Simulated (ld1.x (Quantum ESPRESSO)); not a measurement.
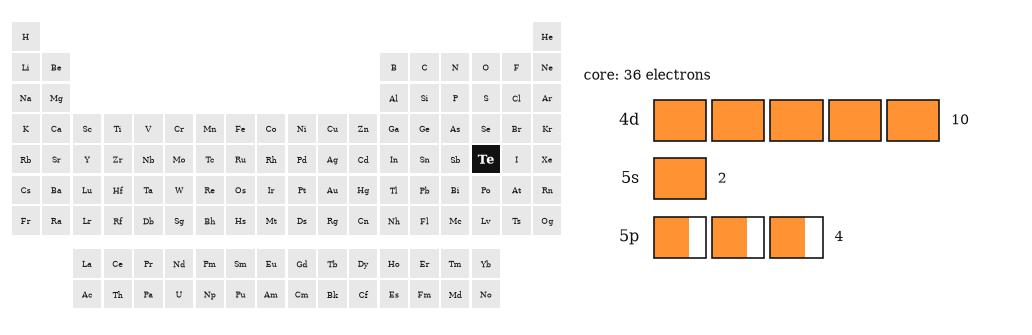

**Figure 1.** Left, the place of tellurium in the periodic table; right, the valence shells of the reference configuration: a box for each of the 2l + 1 orbitals, shaded by the share of the shell that is filled, with the electron count at the right.

**Run report: Te, pseudopotential generation (part 1 of 2)**

Tellurium (Te, Z = 52), core [Kr], reference valence 4d10 5s2 5p4, valence charge 16. Computed at this level: PAW potential, PBE, fully relativistic, made with ld1.x (Quantum ESPRESSO) 7.5.

**Input**
```
 &input
   title='Te', zed=52., rel=2, dft='PBE', iswitch=3,
   config='[Kr] 4d10 5s2 5p4', rel_dist='average',
   nld=5, rlderiv=2.20, eminld=-5.0, emaxld=5.0, deld=0.02
 /
 &inputp
   pseudotype=3, lpaw=.true., tm=.true., lloc=-2, rcloc=0.95,
   nlcc=.true., new_core_ps=.true., rcore=0.60,
   which_augfun='PSQ', rmatch_augfun_nc=.true.,
   file_pseudopw='Te.UPF', file_wfcaegen='ae.wfc', file_wfcncgen='nc.wfc', file_beta='beta', file_chi='chi', file_wfcusgen='us.wfc'
 /
6
5S  1  0   2.00   0.00  1.55  1.80  0.0
5S  1  0   0.00   1.90  1.55  1.80  0.0
5P  2  1   4.00   0.00  1.65  2.00  0.0
5P  2  1   0.00   1.70  1.65  2.00  0.0
4D  3  2  10.00   0.00  1.00  1.20  0.0
4D  3  2   0.00   1.80  1.00  1.20  0.0
 &test
   configts(1)='4d10 5s2 5p4'
 /
```

**Input of the test run**
```
 &input
   title='Te', zed=52., rel=2, dft='PBE', iswitch=2,
   config='[Kr] 4d10 5s2 5p4', rel_dist='average'
 /
 &test
   file_pseudo='Te.UPF', nconf=8,
   configts(1)='4d10 5s2 5p4',
   configts(2)='4d10 5s2 5p3',
   configts(3)='4d10 5s2 5p2',
   configts(4)='4d10 5s2 5p1',
   configts(5)='4d10 5s2 5p4.3',
   configts(6)='4d10 5s2 5p3.5',
   configts(7)='4d9 5s2 5p5',
   configts(8)='4d10 5s0 5p6'
 /
```

Hardware: 1 CPU thread, shared host.

Run as:
```bash
ld1.x < Te.in > Te.out
```

**The program's output**
```
     Program LD1 v.7.5
     --------------------------- All-electron run ----------------------------

     Te
     dirac relativistic calculation

     atomic number is 52.00
     dft =PBE   lsd =0 sic =0 latt =0  beta=0.20 tr2=1.0E-14
     Exchange-correlation= PBE
                           (   1   4   3   4   0   0   0)
     mesh =1245 r(mesh) =  99.36066 a.u. xmin = -7.00 dx = 0.01250
     1 Ry =  13.60569312 eV, c = 137.03599908

     n l j   nl                  e(Ry)          e(Ha)          e(eV)
     Spin orbit split results
     1 0 0.5 1S 1( 2.00)     -2323.0618     -1161.5309    -31606.8664
     2 0 0.5 2S 1( 2.00)      -356.1227      -178.0613     -4845.2962
     2 1 0.5 2P 1( 2.00)      -333.6469      -166.8234     -4539.4967
     2 1 1.5 2P 1( 4.00)      -313.4722      -156.7361     -4265.0063
     3 0 0.5 3S 1( 2.00)       -70.8722       -35.4361      -964.2652
     3 1 0.5 3P 1( 2.00)       -61.6341       -30.8171      -838.5752
     3 1 1.5 3P 1( 4.00)       -57.8740       -28.9370      -787.4155
     4 0 0.5 4S 1( 2.00)       -12.0709        -6.0355      -164.2330
     4 1 0.5 4P 1( 2.00)        -8.8968        -4.4484      -121.0473
     4 1 1.5 4P 1( 4.00)        -8.1831        -4.0916      -111.3370
     3 2 1.5 3D 1( 4.00)       -41.5855       -20.7928      -565.7998
     3 2 2.5 3D 1( 6.00)       -40.7993       -20.3996      -555.1027
     4 2 1.5 4D 1( 4.00)        -3.1226        -1.5613       -42.4857
     4 2 2.5 4D 1( 6.00)        -3.0148        -1.5074       -41.0190
     5 0 0.5 5S 1( 2.00)        -1.1092        -0.5546       -15.0918
     5 1 0.5 5P 1( 1.33)        -0.4777        -0.2389        -6.4996
     5 1 1.5 5P 1( 2.67)        -0.4195        -0.2097        -5.7074
     Averaged results
     1 0     1S 1( 2.00)     -2323.0618     -1161.5309    -31606.8664
     2 0     2S 1( 2.00)      -356.1227      -178.0613     -4845.2962
     2 1     2P 1( 6.00)      -320.1971      -160.0985     -4356.5031
     3 0     3S 1( 2.00)       -70.8722       -35.4361      -964.2652
     3 1     3P 1( 6.00)       -59.1274       -29.5637      -804.4688
     4 0     4S 1( 2.00)       -12.0709        -6.0355      -164.2330
     4 1     4P 1( 6.00)        -8.4210        -4.2105      -114.5737
     3 2     3D 1(10.00)       -41.1138       -20.5569      -559.3815
     4 2     4D 1(10.00)        -3.0580        -1.5290       -41.6057
     5 0     5S 1( 2.00)        -1.1092        -0.5546       -15.0918
     5 1     5P 1( 4.00)        -0.4389        -0.2194        -5.9715

     final scf error:  5.0E-15 reached in  25 iterations

     Etot =  -13593.613437 Ry,   -6796.806718 Ha, -184950.532854 eV

     Ekin =   14376.615553 Ry,    7188.307777 Ha,  195603.819362 eV
     Encl =  -33022.777644 Ry,  -16511.388822 Ha, -449297.778691 eV
     Eh   =    5404.670134 Ry,    2702.335067 Ha,   73534.283281 eV
     Exc  =    -352.121480 Ry,    -176.060740 Ha,   -4790.856806 eV

     normalization and overlap integrals

     s(1S/1S) =  1.000000  <r> =   0.0278  <r2> =    0.0010  r(max) =   0.0178
     s(2S/2S) =  1.000000  <r> =   0.1194  <r2> =    0.0169  r(max) =   0.1014
     s(2P/2P) =  1.000000  <r> =   0.1008  <r2> =    0.0125  r(max) =   0.0780
     s(2P/2P) =  1.000000  <r> =   0.1064  <r2> =    0.0138  r(max) =   0.0830
     s(3S/3S) =  1.000000  <r> =   0.3218  <r2> =    0.1185  r(max) =   0.2934
     s(3P/3P) =  1.000000  <r> =   0.3122  <r2> =    0.1133  r(max) =   0.2791
     s(3P/3P) =  1.000000  <r> =   0.3236  <r2> =    0.1215  r(max) =   0.2897
     s(4S/4S) =  1.000000  <r> =   0.7647  <r2> =    0.6611  r(max) =   0.7038
     s(4P/4P) =  1.000000  <r> =   0.8016  <r2> =    0.7331  r(max) =   0.7216
     s(4P/4P) =  1.000000  <r> =   0.8303  <r2> =    0.7863  r(max) =   0.7492
     s(3D/3D) =  1.000000  <r> =   0.2947  <r2> =    0.1030  r(max) =   0.2372
     s(3D/3D) =  1.000000  <r> =   0.2983  <r2> =    0.1054  r(max) =   0.2402
     s(4D/4D) =  1.000000  <r> =   0.9649  <r2> =    1.0949  r(max) =   0.8076
     s(4D/4D) =  1.000000  <r> =   0.9771  <r2> =    1.1233  r(max) =   0.8177
     s(5S/5S) =  1.000000  <r> =   2.0865  <r2> =    4.9474  r(max) =   1.7972
     s(5P/5P) =  1.000000  <r> =   2.5836  <r2> =    7.7419  r(max) =   2.1144
     s(5P/5P) =  1.000000  <r> =   2.7154  <r2> =    8.5667  r(max) =   2.1952

     ------------------------ End of All-electron run ------------------------

     --------------------- Generating PAW atomic setup --------------------

      Generating local potential from pseudized AE potential:
      Matching radius rcloc =   0.9500
      Enforcing V''(0)=0 (lloc=-2)

      Local pseudo, rcloc= 0.950 Estimated cut-off energy=    34.72 Ry

      Computing core charge for nlcc:

       r > 0.61 : true rho core
      Core charge pseudized with two Bessel functions
      Integrated core pseudo-charge :  14.34

     Fully relativistic calculation: |psi|^2

     Wfc 5S LC norm =  0.99990029 SC norm =  0.00009580 missing  0.00000390
     Speed at rcutus      0.967 a.u.,  v/c =  0.007057,  (v/c)^2 =  0.00004980

     Wfc 5P LC norm =  0.99993584 SC norm =  0.00006384 missing  0.00000032
     Speed at rcutus      0.861 a.u.,  v/c =  0.006286,  (v/c)^2 =  0.00003952

     Wfc 5P LC norm =  0.99994200 SC norm =  0.00005096 missing  0.00000705
     Speed at rcutus      0.844 a.u.,  v/c =  0.006157,  (v/c)^2 =  0.00003791

     Wfc 4D LC norm =  0.99959483 SC norm =  0.00040513 missing  0.00000004
     Speed at rcutus      1.720 a.u.,  v/c =  0.012554,  (v/c)^2 =  0.00015759

     Wfc 4D LC norm =  0.99960345 SC norm =  0.00039620 missing  0.00000035
     Speed at rcutus      1.760 a.u.,  v/c =  0.012841,  (v/c)^2 =  0.00016490
      Wfc-us  5S rcutus= 1.820  Estimated cut-off energy=    13.49 Ry
      Wfc-us  5S rcutus= 1.820  Estimated cut-off energy=    18.77 Ry
      Wfc-us  5P rcutus= 2.011  Estimated cut-off energy=    18.30 Ry
      Wfc-us  5P rcutus= 2.011  Estimated cut-off energy=    18.11 Ry
      Wfc-us  5P rcutus= 2.011  Estimated cut-off energy=    22.43 Ry
      Wfc-us  5P rcutus= 2.011  Estimated cut-off energy=    21.74 Ry
      Wfc-us  4D rcutus= 1.190  Estimated cut-off energy=    82.69 Ry
      Wfc-us  4D rcutus= 1.190  Estimated cut-off energy=    82.56 Ry
      Wfc-us  4D rcutus= 1.190  Estimated cut-off energy=   124.25 Ry
      Wfc-us  4D rcutus= 1.190  Estimated cut-off energy=   121.64 Ry

     Required augmentation: PSQ   radius:    2.000000

     Q pseudized with Bessel functions
     Expected ecutrho=     414.7313 due to l1=  2   l2=  2

     Estimated PAW energy = -512.998550 Ryd

     The PAW screened D coefficients
     2.51002     2.62682     0.00000     0.00000     0.00000     0.00000
     0.00000     0.00000     0.00000     0.00000
     2.62682     2.77785     0.00000     0.00000     0.00000     0.00000
     0.00000     0.00000     0.00000     0.00000
     0.00000     0.00000     1.00821     0.00000     1.19865     0.00000
     0.00000     0.00000     0.00000     0.00000
     0.00000     0.00000     0.00000     0.78807     0.00000     1.00173
     0.00000     0.00000     0.00000     0.00000
     0.00000     0.00000     1.19865     0.00000     1.44284     0.00000
     0.00000     0.00000     0.00000     0.00000
     0.00000     0.00000     0.00000     1.00173     0.00000     1.28546
     0.00000     0.00000     0.00000     0.00000
     0.00000     0.00000     0.00000     0.00000     0.00000     0.00000
    -0.91069     0.00000    -0.48927     0.00000
     0.00000     0.00000     0.00000     0.00000     0.00000     0.00000
     0.00000    -0.77287     0.00000    -0.42228
     0.00000     0.00000     0.00000     0.00000     0.00000     0.00000
    -0.48927     0.00000    -0.48045     0.00000
     0.00000     0.00000     0.00000     0.00000     0.00000     0.00000
     0.00000    -0.42228     0.00000    -0.38088

     The PAW descreened D coefficients (US)
     2.39653     2.02423     0.00000     0.00000     0.00000     0.00000
     0.00000     0.00000     0.00000     0.00000
     2.02423     1.68723     0.00000     0.00000     0.00000     0.00000
     0.00000     0.00000     0.00000     0.00000
     0.00000     0.00000     1.32160     0.00000     1.26642     0.00000
     0.00000     0.00000     0.00000     0.00000
     0.00000     0.00000     0.00000     1.35406     0.00000     1.40459
     0.00000     0.00000     0.00000     0.00000
     0.00000     0.00000     1.26642     0.00000     1.17522     0.00000
     0.00000     0.00000     0.00000     0.00000
     0.00000     0.00000     0.00000     1.40459     0.00000     1.42503
     0.00000     0.00000     0.00000     0.00000
     0.00000     0.00000     0.00000     0.00000     0.00000     0.00000
     1.64360     0.00000     0.74293     0.00000
     0.00000     0.00000     0.00000     0.00000     0.00000     0.00000
     0.00000     1.52360     0.00000     0.78756
     0.00000     0.00000     0.00000     0.00000     0.00000     0.00000
     0.74293     0.00000    -0.14661     0.00000
     0.00000     0.00000     0.00000     0.00000     0.00000     0.00000
     0.00000     0.78756     0.00000     0.08917

     ------------------- End of pseudopotential generation -------------------

     --------------------------- All-electron run ----------------------------

     Te
     dirac relativistic calculation

     atomic number is 52.00
     dft = SLA  PW   PBX  PBC   lsd =0 sic =0 latt =0  beta=0.20 tr2=1.0E-14
     Exchange-correlation=  SLA  PW   PBX  PBC
                           (   1   4   3   4   0   0   0)
     mesh =1245 r(mesh) =  99.36066 a.u. xmin = -7.00 dx = 0.01250
     1 Ry =  13.60569312 eV, c = 137.03599908

     n l j   nl                  e(Ry)          e(Ha)          e(eV)
     Spin orbit split results
     1 0 0.5 1S 1( 2.00)     -2323.0618     -1161.5309    -31606.8664
     2 0 0.5 2S 1( 2.00)      -356.1227      -178.0613     -4845.2962
     2 1 0.5 2P 1( 2.00)      -333.6469      -166.8234     -4539.4967
     2 1 1.5 2P 1( 4.00)      -313.4722      -156.7361     -4265.0063
     3 0 0.5 3S 1( 2.00)       -70.8722       -35.4361      -964.2652
     3 1 0.5 3P 1( 2.00)       -61.6341       -30.8171      -838.5752
     3 1 1.5 3P 1( 4.00)       -57.8740       -28.9370      -787.4155
     4 0 0.5 4S 1( 2.00)       -12.0709        -6.0355      -164.2330
     4 1 0.5 4P 1( 2.00)        -8.8968        -4.4484      -121.0473
     4 1 1.5 4P 1( 4.00)        -8.1831        -4.0916      -111.3370
     3 2 1.5 3D 1( 4.00)       -41.5855       -20.7928      -565.7998
     3 2 2.5 3D 1( 6.00)       -40.7993       -20.3996      -555.1027
     4 2 1.5 4D 1( 4.00)        -3.1226        -1.5613       -42.4857
     4 2 2.5 4D 1( 6.00)        -3.0148        -1.5074       -41.0190
     5 0 0.5 5S 1( 2.00)        -1.1092        -0.5546       -15.0918
     5 1 0.5 5P 1( 1.33)        -0.4777        -0.2389        -6.4996
     5 1 1.5 5P 1( 2.67)        -0.4195        -0.2097        -5.7074
     Averaged results
     1 0     1S 1( 2.00)     -2323.0618     -1161.5309    -31606.8664
     2 0     2S 1( 2.00)      -356.1227      -178.0613     -4845.2962
     2 1     2P 1( 6.00)      -320.1971      -160.0985     -4356.5031
     3 0     3S 1( 2.00)       -70.8722       -35.4361      -964.2652
     3 1     3P 1( 6.00)       -59.1274       -29.5637      -804.4688
     4 0     4S 1( 2.00)       -12.0709        -6.0355      -164.2330
     4 1     4P 1( 6.00)        -8.4210        -4.2105      -114.5737
     3 2     3D 1(10.00)       -41.1138       -20.5569      -559.3815
     4 2     4D 1(10.00)        -3.0580        -1.5290       -41.6057
     5 0     5S 1( 2.00)        -1.1092        -0.5546       -15.0918
     5 1     5P 1( 4.00)        -0.4389        -0.2194        -5.9715

     final scf error:  5.0E-15 reached in  25 iterations

     Etot =  -13593.613437 Ry,   -6796.806718 Ha, -184950.532854 eV

     Ekin =   14376.615553 Ry,    7188.307777 Ha,  195603.819362 eV
     Encl =  -33022.777644 Ry,  -16511.388822 Ha, -449297.778691 eV
     Eh   =    5404.670134 Ry,    2702.335067 Ha,   73534.283281 eV
     Exc  =    -352.121480 Ry,    -176.060740 Ha,   -4790.856806 eV

     normalization and overlap integrals

     s(1S/1S) =  1.000000  <r> =   0.0278  <r2> =    0.0010  r(max) =   0.0178
     s(2S/2S) =  1.000000  <r> =   0.1194  <r2> =    0.0169  r(max) =   0.1014
     s(2P/2P) =  1.000000  <r> =   0.1008  <r2> =    0.0125  r(max) =   0.0780
     s(2P/2P) =  1.000000  <r> =   0.1064  <r2> =    0.0138  r(max) =   0.0830
     s(3S/3S) =  1.000000  <r> =   0.3218  <r2> =    0.1185  r(max) =   0.2934
     s(3P/3P) =  1.000000  <r> =   0.3122  <r2> =    0.1133  r(max) =   0.2791
     s(3P/3P) =  1.000000  <r> =   0.3236  <r2> =    0.1215  r(max) =   0.2897
     s(4S/4S) =  1.000000  <r> =   0.7647  <r2> =    0.6611  r(max) =   0.7038
     s(4P/4P) =  1.000000  <r> =   0.8016  <r2> =    0.7331  r(max) =   0.7216
     s(4P/4P) =  1.000000  <r> =   0.8303  <r2> =    0.7863  r(max) =   0.7492
     s(3D/3D) =  1.000000  <r> =   0.2947  <r2> =    0.1030  r(max) =   0.2372
     s(3D/3D) =  1.000000  <r> =   0.2983  <r2> =    0.1054  r(max) =   0.2402
     s(4D/4D) =  1.000000  <r> =   0.9649  <r2> =    1.0949  r(max) =   0.8076
     s(4D/4D) =  1.000000  <r> =   0.9771  <r2> =    1.1233  r(max) =   0.8177
     s(5S/5S) =  1.000000  <r> =   2.0865  <r2> =    4.9474  r(max) =   1.7972
     s(5P/5P) =  1.000000  <r> =   2.5836  <r2> =    7.7419  r(max) =   2.1144
     s(5P/5P) =  1.000000  <r> =   2.7154  <r2> =    8.5667  r(max) =   2.1952

     ------------------------ End of All-electron run ------------------------

     Computing logarithmic derivative in   2.20897
     Computing logarithmic derivative in   2.20897
     Computing the partial wave expansion
     R is outside the sphere for l=    0 j= 0.50
     R is outside the sphere for l=    0 j= 0.50
     R is outside the sphere for l=    1 j= 0.50
     R is outside the sphere for l=    1 j= 0.50
     R is outside the sphere for l=    1 j= 1.50
     R is outside the sphere for l=    1 j= 1.50
     R is outside the sphere for l=    2 j= 1.50
     R is outside the sphere for l=    2 j= 1.50
     R is outside the sphere for l=    2 j= 2.50
     R is outside the sphere for l=    2 j= 2.50

     ---------------------- Testing the pseudopotential ----------------------

     Te
     dirac relativistic calculation

     atomic number is 52.00   valence charge is 16.00
     dft = SLA  PW   PBX  PBC   lsd =0 sic =0 latt =0  beta=0.20 tr2=1.0E-14
     mesh =1245 r(mesh) =  99.36066 xmin = -7.00 dx = 0.01250

     n l  j  nl             e AE (Ry)       e PS (Ry)    De AE-PS (Ry)
     3 2 1.5 4D   1( 4.00)       -3.12264       -3.12266        0.00002
     3 2 2.5 4D   1( 6.00)       -3.01484       -3.01490        0.00006
     1 0 0.5 5S   1( 2.00)       -1.10923       -1.10924        0.00001
     2 1 0.5 5P   1( 1.33)       -0.47771       -0.47771       -0.00000
     2 1 1.5 5P   1( 2.67)       -0.41949       -0.41949        0.00000

     eps = 7.1E-15  iter =  5

     Etot =  -13593.613437 Ry,   -6796.806718 Ha, -184950.532854 eV
     Etotps =  -512.998783 Ry,    -256.499391 Ha,   -6979.704011 eV

     Ekin =     336.776830 Ry,     168.388415 Ha,    4582.082197 eV
     Encl =    -659.866794 Ry,    -329.933397 Ha,   -8977.945106 eV
     Ehrt =     162.212608 Ry,      81.106304 Ha,    2207.014962 eV
     Ecxc =    -352.121426 Ry,    -176.060713 Ha,   -4790.856064 eV
     (Ecc =     -37.980663 Ry,     -18.990331 Ha,    -516.753245 eV)

     ---------------------- End of pseudopotential test ----------------------
```

**Output of the test run (extracts)**
```
     ---------------------- Testing the pseudopotential ----------------------

     Te
     dirac relativistic calculation

     atomic number is 52.00   valence charge is 16.00
     dft =SLA  PW   PBX  PBC   lsd =0 sic =0 latt =0  beta=0.20 tr2=1.0E-14
     mesh =1245 r(mesh) =  99.36066 xmin = -7.00 dx = 0.01250

     n l  j  nl             e AE (Ry)       e PS (Ry)    De AE-PS (Ry)
     3 2 1.5 4D   1( 4.00)       -3.12264       -3.12266        0.00002
     3 2 2.5 4D   1( 6.00)       -3.01484       -3.01490        0.00006
     1 0 0.5 5S   1( 2.00)       -1.10923       -1.10924        0.00001
     2 1 0.5 5P   1( 1.33)       -0.47771       -0.47771       -0.00000
     2 1 1.5 5P   1( 2.67)       -0.41949       -0.41949        0.00000

     eps = 7.1E-15  iter =  5

     Etot =  -13593.613437 Ry,   -6796.806718 Ha, -184950.532854 eV
     Etotps =  -512.998783 Ry,    -256.499391 Ha,   -6979.704011 eV

     Ekin =     336.776830 Ry,     168.388415 Ha,    4582.082197 eV
     Encl =    -659.866794 Ry,    -329.933397 Ha,   -8977.945106 eV
     Ehrt =     162.212608 Ry,      81.106304 Ha,    2207.014962 eV
     Ecxc =    -352.121426 Ry,    -176.060713 Ha,   -4790.856064 eV
     (Ecc =     -37.980663 Ry,     -18.990331 Ha,    -516.753245 eV)

     ---------------------- End of pseudopotential test ----------------------

     ---------------------- Testing the pseudopotential ----------------------

     Te
     dirac relativistic calculation

     atomic number is 52.00   valence charge is 16.00
     dft =SLA  PW   PBX  PBC   lsd =0 sic =0 latt =0  beta=0.20 tr2=1.0E-14
     mesh =1245 r(mesh) =  99.36066 xmin = -7.00 dx = 0.01250

     n l  j  nl             e AE (Ry)       e PS (Ry)    De AE-PS (Ry)
     3 2 1.5 4D   1( 4.00)       -3.78614       -3.78646        0.00032
     3 2 2.5 4D   1( 6.00)       -3.67816       -3.67851        0.00035
     1 0 0.5 5S   1( 2.00)       -1.72172       -1.72174        0.00002
     2 1 0.5 5P   1( 1.00)       -1.05245       -1.05246        0.00001
     2 1 1.5 5P   1( 2.00)       -0.98428       -0.98428       -0.00000

     eps = 8.6E-15  iter =  9

     Etot =  -13592.896870 Ry,   -6796.448435 Ha, -184940.783466 eV
     Etotps =  -512.282215 Ry,    -256.141108 Ha,   -6969.954612 eV
     dEtot_ae =       0.716567 Ry
     dEtot_ps =       0.716568 Ry,   Delta E=      -0.000001 Ry

     Ekin =     335.998017 Ry,     167.999008 Ha,    4571.485907 eV
     Encl =    -648.895442 Ry,    -324.447721 Ha,   -8828.672252 eV
     Ehrt =     152.205830 Ry,      76.102915 Ha,    2070.865813 eV
     Ecxc =    -351.590620 Ry,    -175.795310 Ha,   -4783.634081 eV
     (Ecc =     -37.980663 Ry,     -18.990331 Ha,    -516.753245 eV)

     ---------------------- End of pseudopotential test ----------------------
```

(Continued in part 2.) Outcome of the run: generated.

Cost: the run behind this took 2.4 s on one thread (processor not recorded).
